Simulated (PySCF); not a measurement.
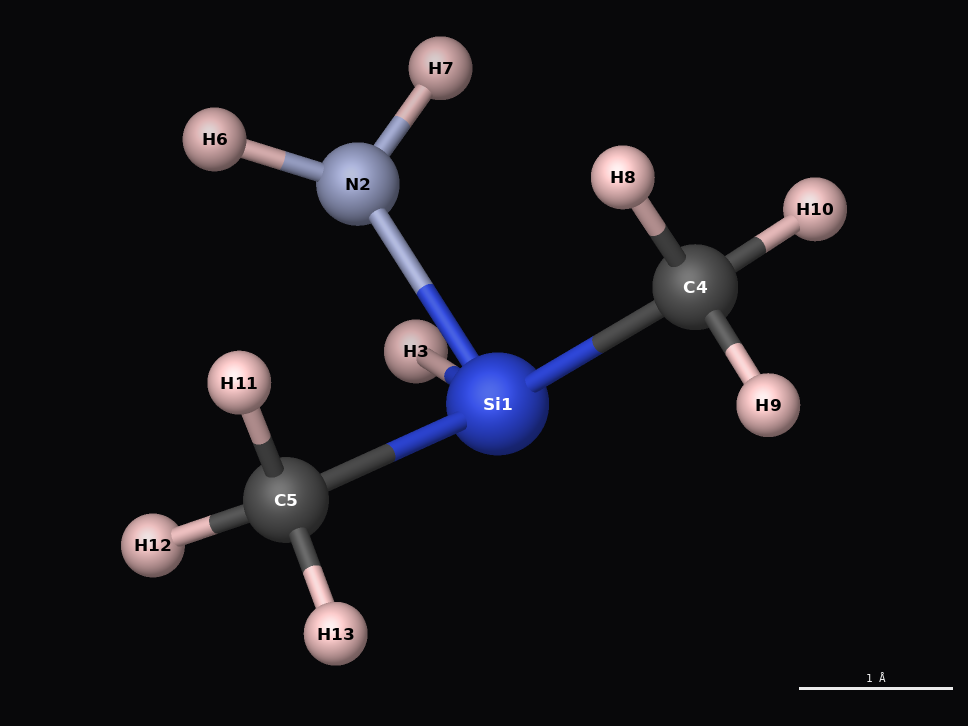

The view is orthographic, and the bar gives the scale. The geometry was computed by a saddle-point search with PBE0-D4/def2-TZVP.

Give an XYZ file in the frame of the picture: x to the right, y up, z towards the viewer, origin at the mean of the atomic positions.

```xyz
13
C2H9NSi
Si   0.32  -0.49  -0.48
N   -0.60   0.96  -1.32
H   -0.22  -0.14  -1.99
C    1.61   0.28   0.66
C   -1.07  -1.12   0.63
H   -1.54   1.25  -1.07
H   -0.06   1.71  -1.71
H    1.14   1.00   1.33
H    2.09  -0.49   1.27
H    2.40   0.79   0.10
H   -1.38  -0.35   1.35
H   -1.94  -1.41   0.04
H   -0.75  -1.99   1.20
```

Run time: the calculation behind this (13 atoms in its input) took 5.3 min of wall time on 4 threads of Arm Neoverse V2. The host was shared with other jobs.
